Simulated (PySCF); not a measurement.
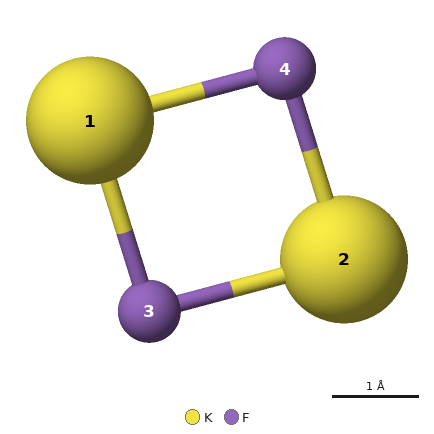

Atoms carry their numbers in the input. The geometry was computed by an optimisation with PBE0/def2-TZVP.

Give these bond angles: F3–K1–F4, K1–F3–K2.

| angle | degrees |
| --- | --- |
| F3–K1–F4 | 86.2 |
| K1–F3–K2 | 93.8 |

Cost: the calculation behind this (4 atoms in its input) took 55 s on 2 threads of Arm Neoverse N1. The host was shared, so the time is rough.
